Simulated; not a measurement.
# A thicker film of KBr (110) from two thinner ones

In a field along its normal an insulating film takes a dipole p. Written as a length, p/(ε₀AE), it should grow by 1 − 1/ε for each ångström added.

Set-up. Plane waves with PAW datasets (the program's set soft_2), PBEsol; rocksalt films relaxed at a bulk in-plane lattice constant near the measured one, then held in weak fields of both signs with a dipole correction (A is the cell's area, E the outer field).

| run | distance between the outer atoms (Å) | p/(ε₀AE) (Å) |
| --- | --- | --- |
| 5 units | 9.138 | 7.475 |
| 8 units | 16.057 | 11.728 |
| 12 units | 25.262 | ? |

**Question.** What value belongs in the row marked “?”, and how far can the other rows tell?

Two rows fix a line: slope = (11.728 − 7.475) / (16.057 − 9.138) = 0.6147, intercept 1.8578. That slope means ε = 1/(1 − 0.6147) = 2.60. At 25.262 it gives 0.6147 × 25.262 + 1.8578 = 17.386 Å, beyond the rows fitted. Rounding of the rows alone allows about ±0.003 Å there; two rows can't show whether the line holds.

The run itself gives 17.401 Å: a miss of +0.015 Å, or 0.1 % of the value. The length is met to within 1 %, though ε is more sensitive than the length: the two thickest films give ε = 2.61.

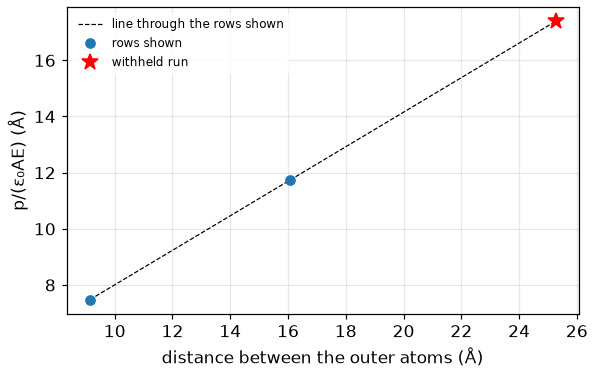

The fit and the withheld run.

Caveats: This is the electronic response alone. A unit is one step of the cut along the normal (a plane, a pair of planes or a cell), and the layers relax along it, away from their bulk spacing where the functional's lattice constant differs from the one held.

Measured cost of this study's runs, whether or not they are used above (PBEsol, KBr, k-mesh 6×4×1, cutoff 420 eV), all on 4 threads of Arm Neoverse V1, shared host:

| run | atoms | runs | wall time |
| --- | --- | --- | --- |
| relaxation of atoms | 10 | 3 | 40 to 42 s each |
| SCF | 10 | 3 | 16 to 18 s each |
| relaxation of atoms | 16 | 1 | 1.9 min |
| SCF | 16 | 3 | 37 to 42 s each |
| relaxation of atoms | 24 | 3 | 2.9 to 4.6 min each |
| SCF and DOS | 24 | 1 | 86 s |
| SCF | 24 | 2 | 94 s each |
